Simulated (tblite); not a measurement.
# Geometry relaxation, with input and output: CH2Al (charge +1)

CH2Al, charge +1, computed with GFN2-xTB geometry optimisation, gas phase (tblite 0.8.0).

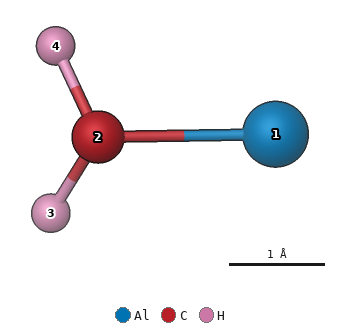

The starting structure (ball-and-stick view, seen on its broad side; atoms are numbered from 1 in the order of the input). Sticks mark near contacts.

## Input file
```
{"job": {"kind": "relax", "xc": "GFN2-xTB", "basis": "xTB"}, "charge": 1, "multiplicity": 1}
Al     0.727500    -0.710100     0.011500
C      0.453800    -1.843200     1.495000
H     -0.573600    -2.170400     1.601600
H      0.742400    -1.320800     2.430900
```

The first line tells a small driver script what to run in tblite; the rest is the geometry in Å.

Hardware: 1 CPU thread, shared host.

Launch command:
```bash
OMP_NUM_THREADS=1 python <driver script> task.json out
```

## Log
```
step      E/eV     max force
  0     -98.14985    0.678
  1     -98.16295    0.426
  2     -98.16779    0.181
  3     -98.16936    0.158
  4     -98.17068    0.179
  5     -98.17217    0.174
  6     -98.17330    0.122
  7     -98.17374    0.049
  8     -98.17380    0.016
  9     -98.17381    0.014
 10     -98.17384    0.022
 11     -98.17387    0.023
 12     -98.17390    0.018
 13     -98.17392    0.010
```

## Trajectory as extended XYZ (Å, eV, eV/Å), 14 frames, from step=0 to step=13
```
4
Properties=species:S:1:pos:R:3:forces:R:3 step=0 energy=-98.14985
Al    0.7275   -0.7101    0.0115    0.1130   0.3540  -0.5560
C     0.4538   -1.8432    1.4950    0.5260   0.0000   0.4280
H    -0.5736   -2.1704    1.6016   -0.5950  -0.2320   0.1200
H     0.7424   -1.3208    2.4309   -0.0440  -0.1220   0.0080
4
Properties=species:S:1:pos:R:3:forces:R:3 step=1 energy=-98.16295
Al    0.7292   -0.7050    0.0035    0.0790   0.2050  -0.3650
C     0.4613   -1.8432    1.5011    0.0710  -0.0770   0.1090
H    -0.5821   -2.1737    1.6033   -0.1580  -0.0960   0.0760
H     0.7418   -1.3225    2.4310    0.0080  -0.0320   0.1800
4
Properties=species:S:1:pos:R:3:forces:R:3 step=2 energy=-98.16779
Al    0.7312   -0.6995   -0.0061    0.0440   0.0550  -0.1670
C     0.4642   -1.8449    1.5046   -0.0960   0.0150  -0.0590
H    -0.5872   -2.1764    1.6053    0.0440  -0.0340   0.0560
H     0.7419   -1.3235    2.4351    0.0070  -0.0360   0.1700
4
Properties=species:S:1:pos:R:3:forces:R:3 step=3 energy=-98.16936
Al    0.7328   -0.6966   -0.0125    0.0260  -0.0130  -0.0700
C     0.4639   -1.8450    1.5050   -0.1000   0.1000  -0.0710
H    -0.5885   -2.1781    1.6071    0.0840  -0.0180   0.0460
H     0.7419   -1.3247    2.4394   -0.0100  -0.0690   0.0950
4
Properties=species:S:1:pos:R:3:forces:R:3 step=4 energy=-98.17068
Al    0.7346   -0.6944   -0.0193    0.0100  -0.0540  -0.0020
C     0.4621   -1.8427    1.5043   -0.0630   0.1600  -0.0480
H    -0.5883   -2.1800    1.6095    0.0780  -0.0120   0.0340
H     0.7417   -1.3273    2.4444   -0.0260  -0.0930   0.0160
4
Properties=species:S:1:pos:R:3:forces:R:3 step=5 energy=-98.17217
Al    0.7370   -0.6928   -0.0275   -0.0060  -0.0720   0.0460
C     0.4591   -1.8366    1.5027   -0.0070   0.1740  -0.0080
H    -0.5867   -2.1826    1.6131    0.0460  -0.0070   0.0150
H     0.7408   -1.3324    2.4506   -0.0330  -0.0940  -0.0530
4
Properties=species:S:1:pos:R:3:forces:R:3 step=6 energy=-98.17330
Al    0.7389   -0.6928   -0.0337   -0.0150  -0.0540   0.0490
C     0.4561   -1.8284    1.5010    0.0290   0.1160   0.0220
H    -0.5843   -2.1849    1.6164    0.0090  -0.0010  -0.0050
H     0.7395   -1.3383    2.4552   -0.0240  -0.0610  -0.0660
4
Properties=species:S:1:pos:R:3:forces:R:3 step=7 energy=-98.17374
Al    0.7393   -0.6939   -0.0350   -0.0130  -0.0210   0.0180
C     0.4550   -1.8234    1.5004    0.0240   0.0380   0.0200
H    -0.5828   -2.1856    1.6175   -0.0050   0.0040  -0.0150
H     0.7387   -1.3415    2.4560   -0.0060  -0.0200  -0.0230
4
Properties=species:S:1:pos:R:3:forces:R:3 step=8 energy=-98.17380
Al    0.7389   -0.6946   -0.0341   -0.0100  -0.0060  -0.0010
C     0.4552   -1.8224    1.5006    0.0100   0.0040   0.0090
H    -0.5825   -2.1854    1.6171   -0.0030   0.0060  -0.0140
H     0.7385   -1.3419    2.4554    0.0020  -0.0030   0.0070
4
Properties=species:S:1:pos:R:3:forces:R:3 step=9 energy=-98.17381
Al    0.7387   -0.6949   -0.0339   -0.0080  -0.0040  -0.0050
C     0.4554   -1.8224    1.5007    0.0040  -0.0020   0.0050
H    -0.5826   -2.1852    1.6168    0.0010   0.0060  -0.0130
H     0.7386   -1.3419    2.4553    0.0030  -0.0010   0.0130
4
Properties=species:S:1:pos:R:3:forces:R:3 step=10 energy=-98.17384
Al    0.7379   -0.6954   -0.0335   -0.0060   0.0000  -0.0100
C     0.4560   -1.8223    1.5012   -0.0050  -0.0100  -0.0020
H    -0.5826   -2.1847    1.6157    0.0070   0.0080  -0.0100
H     0.7388   -1.3420    2.4556    0.0040   0.0020   0.0220
4
Properties=species:S:1:pos:R:3:forces:R:3 step=11 energy=-98.17387
Al    0.7368   -0.6962   -0.0337   -0.0030   0.0040  -0.0120
C     0.4568   -1.8220    1.5020   -0.0110  -0.0150  -0.0070
H    -0.5825   -2.1839    1.6140    0.0120   0.0090  -0.0040
H     0.7390   -1.3423    2.4566    0.0020   0.0030   0.0230
4
Properties=species:S:1:pos:R:3:forces:R:3 step=12 energy=-98.17390
Al    0.7355   -0.6971   -0.0345   -0.0010   0.0040  -0.0090
C     0.4575   -1.8213    1.5028   -0.0090  -0.0140  -0.0080
H    -0.5822   -2.1829    1.6121    0.0120   0.0080   0.0020
H     0.7393   -1.3431    2.4585   -0.0030   0.0020   0.0150
4
Properties=species:S:1:pos:R:3:forces:R:3 step=13 energy=-98.17392
Al    0.7350   -0.6973   -0.0354    0.0000   0.0020  -0.0040
C     0.4577   -1.8209    1.5031   -0.0010  -0.0070  -0.0050
H    -0.5818   -2.1824    1.6114    0.0070   0.0060   0.0040
H     0.7392   -1.3437    2.4598   -0.0060  -0.0010   0.0040
```

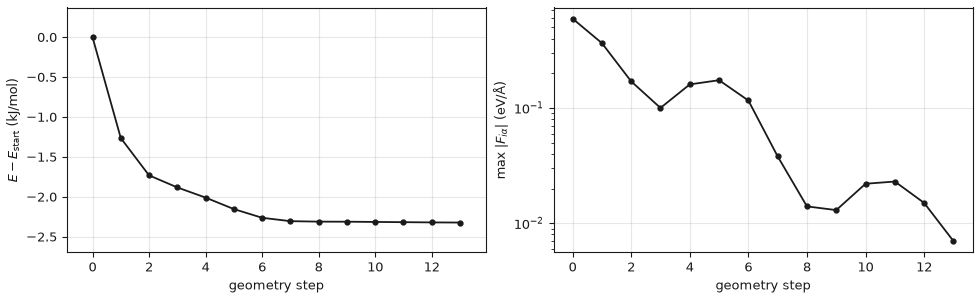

Progress of the relaxation, step by step (steps are counted from 0).

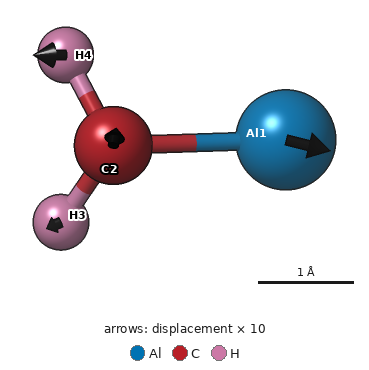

The starting structure with the displacements as black arrows, magnified 10 times (ball-and-stick view, seen at a tilt). The two geometries are laid on each other by the best rigid fit. Over 13 geometry steps the energy falls by 2.32 kJ/mol. Largest force component: 0.59 eV/Å at the start, 0.007 eV/Å at the end. The atom that moves furthest after the best rigid fit is Al1 (0.049 Å). By element the largest moves are Al 0.049 Å, H 0.037 Å, C 0.024 Å. Among the contacts that change: Al1–C2 1.887 → 1.925 Å, C2–H3 1.084 → 1.106 Å, C2–H4 1.110 → 1.106 Å. Among the angles that change: Al1–C2–H4 110.0° → 113.8°. (Atoms are counted from 1 in the order of the input.)

## Results in brief

| quantity | value |
| --- | --- |
| outcome | converged |
| total energy | −98.1739 eV |
| peak memory | 0.42 GiB |

Timing: a run of the GFN2-xTB geometry optimisation behind this (4 atoms in its input) took 0.1 s on one thread of Intel Xeon Platinum 8175M. The machine was shared with other jobs.
